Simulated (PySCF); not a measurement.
C2H8BClSi2

Input

```
{"job": {"kind": "uv", "xc": "PBE0", "basis": "def2-SVPD", "nstates": 8, "ntriplets": 3}, "charge": 0, "multiplicity": 1}
B      2.387492    -0.096579    -0.418352
Si     0.810936     1.037349    -0.582206
Cl     1.052116     2.894863     0.257995
C     -0.637243     0.178626     0.320477
C     -1.100310     0.648298     1.474801
Si    -1.352494    -1.392962    -0.448185
H      3.145857     0.005447     0.465649
H      2.579151    -0.957226    -1.185324
H      0.287346     1.360074    -1.923344
H     -0.698006     1.534090     1.944236
H     -1.914208     0.176265     2.006395
H     -0.307404    -2.423638    -0.426949
H     -2.511688    -1.837772     0.326836
H     -1.742222    -1.127308    -1.834196
```

Run with:

```sh
OMP_NUM_THREADS=1 python probes_run.py task.json out
```

Geometry: GFN2-xTB.

These are results of PBE0/def2-SVPD, SCF density, gas phase (PySCF 2.14.0), not measurements.

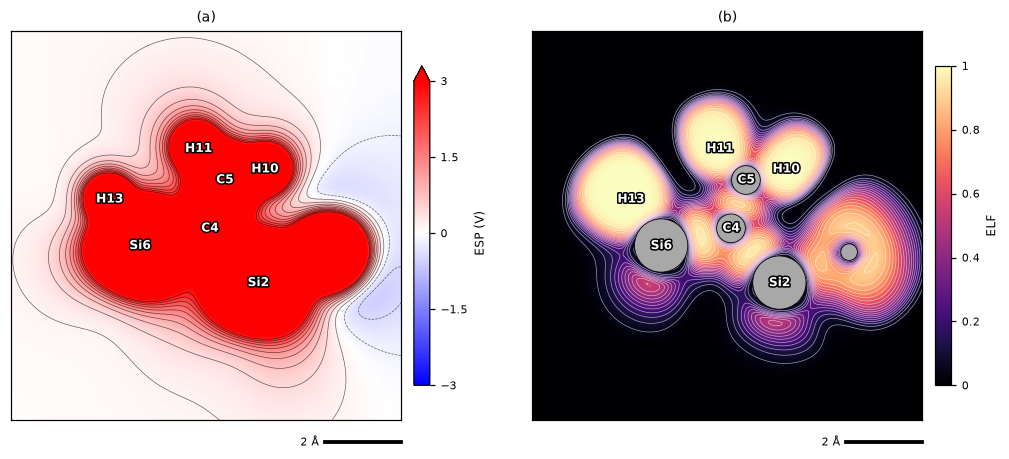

Figure 1. (a) molecular electrostatic potential; (b) ELF on the plane of atoms H10, C5 and H11. Grey discs cover the atomic cores in the ELF map.

### Read the bonding off the picture.

- Atoms in the plane: Si, C and H.
- C–C (1.33 Å): the ELF peaks at about 0.90 between the atoms (a multiple bond).
- C–Si (1.89 Å): the ELF peaks at about 0.95 between the atoms, as expected for a shared electron pair.
- C–H (1.08 Å): the ELF climbs to about 1 towards the hydrogen, as it does in any bond to H; a covalent bond by its length.
- Si–H (1.46 Å): the ELF climbs to about 1 towards the hydrogen.
- The ELF also peaks beside Cl3, away from the bonds: lone-pair regions.
- In this plane, outside the dense part of the molecule, the potential is most negative (−0.6 V) near Cl3, which lies off the plane.

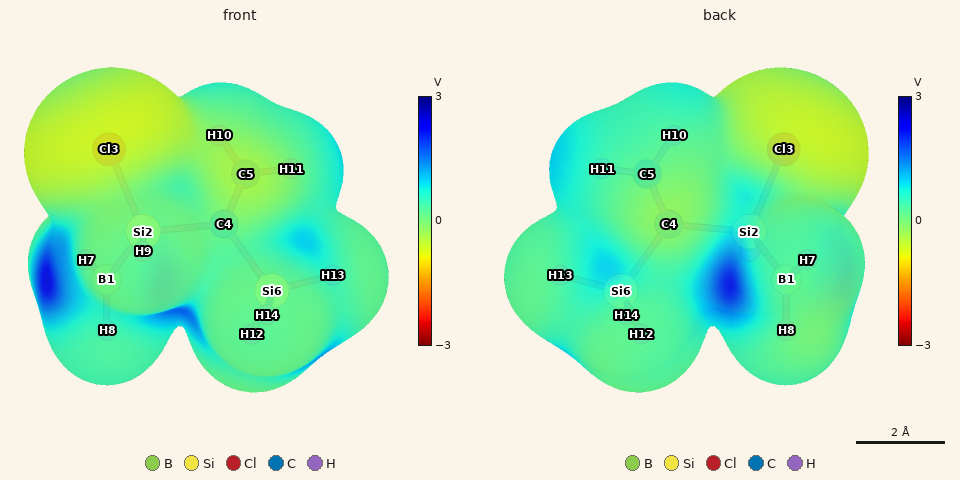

Figure 2. The electrostatic potential painted on the density surface at 0.002 e/bohr³, seen from the front and from behind; the colour scale runs from red (negative) to blue (positive).

### Describe the electrostatic potential map.

The most negative region (about −0.7 V, or −16 kcal/mol for a unit charge) lies over Cl3, the most positive (about +2.1 V, or +48 kcal/mol for a unit charge) over B1.

### How polar is the molecule by this calculation?

Its dipole moment is 1.49 D.

The TDDFT PBE0/def2-SVPD run behind this (14 atoms in its input) took 39 s (wall time) on one thread of Arm Neoverse V1, with a peak memory of 0.74 GiB. The host was shared, so the time is rough.
